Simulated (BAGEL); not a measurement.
# Li3H3O3 ((LiOH)3 ring) at HF/6-31G(d) (density fitting with qzvpp-jkfit, spherical functions)

What is the vertical ionisation energy of Li3H3O3 ((LiOH)3 ring) at HF/6-31G* (density fitting with qzvpp-jkfit, spherical functions)? 

The calculation is run with BAGEL 1.2.2.

1 further run of the same task is left out (set aside as unsound or not needed).

## (1) The system as given

The species is Li3H3O3 (9 atoms), meant as a singlet with charge 0. The shape comes from GFN2-xTB, which is rough for such elements, and wasn't checked as a minimum.

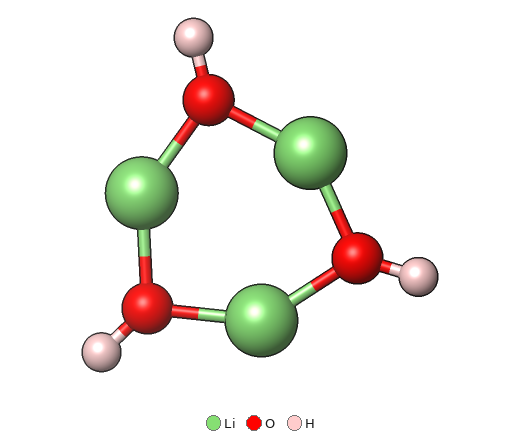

The structure, seen from a chosen angle (lithium green, oxygen red, hydrogen pink).

## (2) A single-point energy at HF/6-31G(d) (density fitting with qzvpp-jkfit, spherical functions)

Contents of hf.json:

```json
{ "bagel": [

{
  "title": "molecule",
  "basis": "6-31gs.json",
  "df_basis": "qzvpp-jkfit",
  "angstrom": true,
  "geometry": [
    { "atom": "Li", "xyz": [   -0.240600,    0.633230,    1.348220 ] },
    { "atom": "O", "xyz": [   -0.975140,    1.598650,    0.125230 ] },
    { "atom": "Li", "xyz": [   -0.541510,    0.653530,   -1.248310 ] },
    { "atom": "O", "xyz": [    0.298780,   -0.787480,   -1.677660 ] },
    { "atom": "Li", "xyz": [    0.785710,   -1.283510,   -0.100930 ] },
    { "atom": "O", "xyz": [    0.676190,   -0.810880,    1.552160 ] },
    { "atom": "H", "xyz": [   -1.471850,    2.414230,    0.189720 ] },
    { "atom": "H", "xyz": [    0.448420,   -1.192530,   -2.531780 ] },
    { "atom": "H", "xyz": [    1.020000,   -1.225250,    2.343350 ] }
  ]
},
{ "title": "hf" },
{ "title": "print", "file": "orbitals.molden", "orbitals": true }

]}
```

The basis set 6-31G* is read from a file made from the Basis Set Exchange's data (not shown).

Started as:

```
$ BAGEL_NUM_THREADS=1 BAGEL hf.json > hf.out
```

Standard output:

```text
* using 1 threads per process

  ===============================================================
  ===============================================================

  *** Geometry ***

  { "atom" : "Li", "xyz" : [     -0.454668,      1.196631,      2.547767 ] },
  { "atom" : "O", "xyz" : [     -1.842748,      3.021011,      0.236650 ] },
  { "atom" : "Li", "xyz" : [     -1.023306,      1.234993,     -2.358964 ] },
  { "atom" : "O", "xyz" : [      0.564612,     -1.488122,     -3.170318 ] },
  { "atom" : "Li", "xyz" : [      1.484777,     -2.425482,     -0.190730 ] },
  { "atom" : "O", "xyz" : [      1.277814,     -1.532341,      2.933157 ] },
  { "atom" : "H", "xyz" : [     -2.781393,      4.562234,      0.358519 ] },
  { "atom" : "H", "xyz" : [      0.847391,     -2.253555,     -4.784371 ] },
  { "atom" : "H", "xyz" : [      1.927521,     -2.315387,      4.428290 ] },

  Number of auxiliary basis functions:      438

  Since a DF basis is specified, we compute 2- and 3-index integrals:
    o Being stored without compression. Storage requirement is 0.028 GB

  Number of basis functions:       90
  Number of electrons      :       36

    * METHOD: MOLECULE                             0.12

  *** RHF ***

  === Nuclear Repulsion ===
   116.9545897315

      * DIIS with orbital gradients will be used.

  === RHF iteration (6-31gs.json) ===
      0       -248.24030531          0.03724215           0.03
      1       -248.56249454          0.02921504           0.03
      2       -248.91634674          0.00095591           0.03
      3       -248.91689992          0.00021502           0.03
      4       -248.91693417          0.00004595           0.03
      5       -248.91693648          0.00001023           0.03
      6       -248.91693663          0.00000246           0.03
      7       -248.91693664          0.00000049           0.03
      8       -248.91693664          0.00000023           0.03
      9       -248.91693664          0.00000005           0.03
     10       -248.91693664          0.00000002           0.03
     11       -248.91693664          0.00000001           0.03
    * SCF iteration converged.

    * Permanent dipole moment:
           (   -0.002642,    -0.001200,    -0.000074) a.u.

    * METHOD: HF                                   0.38

    * METHOD: PRINT                                0.01

  ===============================================================
```

Run time: 0.7 s. Hardware: 1 thread of AMD EPYC 9R45 (Zen 5), shared host; peak memory 0.1 GiB.

## (3) The doublet cation, same level

Contents of hf.json:

```json
{ "bagel" : [

{
  "title" : "molecule",
  "basis" : "6-31gs.json",
  "df_basis" : "qzvpp-jkfit",
  "angstrom" : "true",
  "geometry" : [
    { "atom" : "Li", "xyz" : [      -0.240600,       0.633230,       1.348220 ] },
    { "atom" : "O", "xyz" : [      -0.975140,       1.598650,       0.125230 ] },
    { "atom" : "Li", "xyz" : [      -0.541510,       0.653530,      -1.248310 ] },
    { "atom" : "O", "xyz" : [       0.298780,      -0.787480,      -1.677660 ] },
    { "atom" : "Li", "xyz" : [       0.785710,      -1.283510,      -0.100930 ] },
    { "atom" : "O", "xyz" : [       0.676190,      -0.810880,       1.552160 ] },
    { "atom" : "H", "xyz" : [      -1.471850,       2.414230,       0.189720 ] },
    { "atom" : "H", "xyz" : [       0.448420,      -1.192530,      -2.531780 ] },
    { "atom" : "H", "xyz" : [       1.020000,      -1.225250,       2.343350 ] }
  ]
},

{
  "title" : "uhf",
  "charge" : 1,
  "nopen" : 1
},

{
  "title" : "print",
  "file" : "orbitals.molden",
  "orbitals" : "true"
}

]}
```

The basis set 6-31G* is read from a file made from the Basis Set Exchange's data (not shown).

Started as:

```
$ BAGEL_NUM_THREADS=1 BAGEL hf.json > hf.out
```

Standard output:

```text
* using 1 threads per process

  ===============================================================
  ===============================================================

  *** Geometry ***

  { "atom" : "Li", "xyz" : [     -0.454668,      1.196631,      2.547767 ] },
  { "atom" : "O", "xyz" : [     -1.842748,      3.021011,      0.236650 ] },
  { "atom" : "Li", "xyz" : [     -1.023306,      1.234993,     -2.358964 ] },
  { "atom" : "O", "xyz" : [      0.564612,     -1.488122,     -3.170318 ] },
  { "atom" : "Li", "xyz" : [      1.484777,     -2.425482,     -0.190730 ] },
  { "atom" : "O", "xyz" : [      1.277814,     -1.532341,      2.933157 ] },
  { "atom" : "H", "xyz" : [     -2.781393,      4.562234,      0.358519 ] },
  { "atom" : "H", "xyz" : [      0.847391,     -2.253555,     -4.784371 ] },
  { "atom" : "H", "xyz" : [      1.927521,     -2.315387,      4.428290 ] },

  Number of auxiliary basis functions:      438

  Since a DF basis is specified, we compute 2- and 3-index integrals:
    o Being stored without compression. Storage requirement is 0.028 GB

  Number of basis functions:       90
  Number of electrons      :       36

    * METHOD: MOLECULE                             0.12

  *** Open-shell HF ***

  === Nuclear Repulsion ===
   116.9545897315

      * DIIS with orbital gradients will be used.

  === UHF iteration (6-31gs.json) ===
      0       -248.12650816          0.05829340           0.05
      1       -248.38498493          0.04109478           0.05
      2       -248.49329100          0.02927935           0.05
      3       -248.58996863          0.00260147           0.05
      4       -248.59748989          0.00220015           0.05
      5       -248.60173142          0.00100917           0.05
      6       -248.60237156          0.00030266           0.05
      7       -248.60251083          0.00013997           0.05
      8       -248.60255056          0.00007935           0.05
      9       -248.60256722          0.00002973           0.05
     10       -248.60257411          0.00000488           0.05
     11       -248.60257695          0.00000210           0.05
     12       -248.60257830          0.00000137           0.05
     13       -248.60257874          0.00000074           0.05
     14       -248.60257883          0.00000032           0.05
     15       -248.60257884          0.00000015           0.05
     16       -248.60257884          0.00000006           0.05
     17       -248.60257884          0.00000002           0.05
     18       -248.60257884          0.00000001           0.05
     19       -248.60257884          0.00000001           0.05
    * SCF iteration converged.

    * S^2 (UHF) is 0.7555

    * Permanent dipole moment:
           (   -0.509916,     1.337007,     2.849408) a.u.

    * METHOD: UHF                                  1.03

    * METHOD: PRINT                                0.01

  ===============================================================
```

Wall time 1.3 s (1 thread of AMD EPYC 9R45 (Zen 5), shared host); peak memory 0.1 GiB.

## (4) Summary of results

Level: HF/6-31G* (density fitting with qzvpp-jkfit, spherical functions).

| quantity | value |
| --- | --- |
| singlet Li3H3O3: total energy | -248.91694 Eh |
| singlet Li3H3O3: dipole moment | 0.01 D |
| singlet Li3H3O3: HOMO energy | -11.34 eV |
| singlet Li3H3O3: LUMO energy | 1.54 eV |
| singlet Li3H3O3: HOMO–LUMO gap | 12.88 eV |
| doublet cation: total energy | -248.60258 Eh |
| doublet cation: ⟨S²⟩ | 0.755 |
| vertical ionisation energy (to the doublet cation) | 8.554 eV |

Removing an electron at fixed nuclei costs 8.55 eV (825 kJ/mol). The negative HOMO energy of the first species, 11.34 eV, lies 2.79 eV above that difference.
